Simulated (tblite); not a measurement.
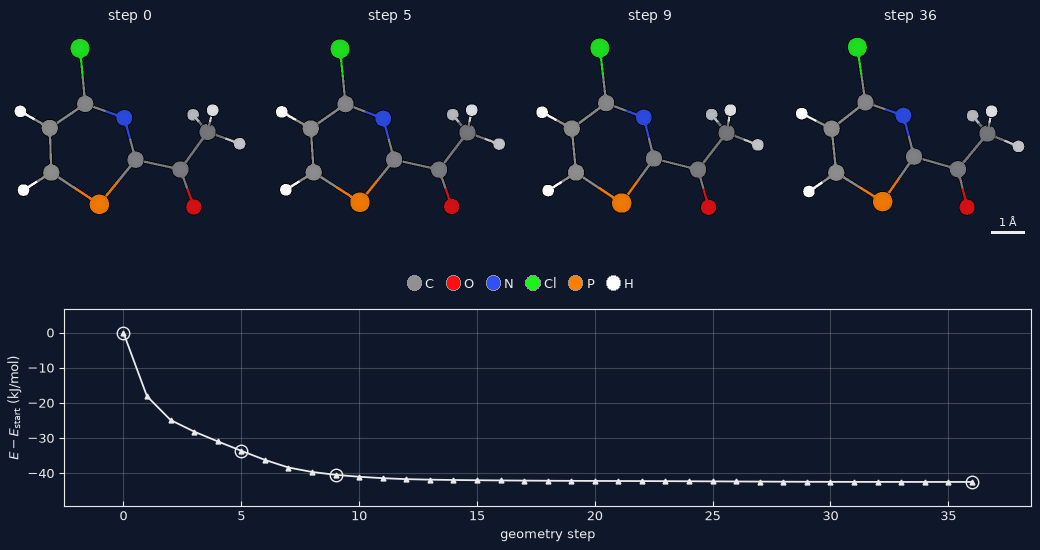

Frames of a relaxation of C6H5ClNOP, marked on the history of the run. A ball-and-stick model, seen at a tilt.

Computed with GFN2-xTB geometry optimisation, gas phase in tblite 0.8.0. 

Q: Describe the path.

A: The atom that moves furthest after the best rigid fit is the O atom (0.22 Å). By element the largest moves are O 0.22 Å, H 0.18 Å, C 0.16 Å, P 0.14 Å, Cl 0.09 Å, N 0.08 Å. Among the contacts that change: C–P 1.850 → 1.759 Å, C–N 1.351 → 1.307 Å, C–O 1.235 → 1.212 Å, C–H 1.107 → 1.086 Å. Among the angles between lasting bonds that change: C–C–P 120.0° → 112.3°, N–C–P 124.2° → 128.6°, H–C–H 111.4° → 107.3°. Over 36 geometry steps the energy falls by 42.5 kJ/mol. Cost: 0.38 s on 1 thread of Intel(R) Xeon(R) Platinum 8375C CPU @ 2.90GHz (shared host). From step 0 to 5: a C atom moves most (0.08 Å), energy −33.6 kJ/mol. From step 5 to 9: the O atom moves most (0.11 Å), energy −6.84 kJ/mol. From step 9 to 36: the Cl atom moves most (0.08 Å), energy −2.03 kJ/mol.
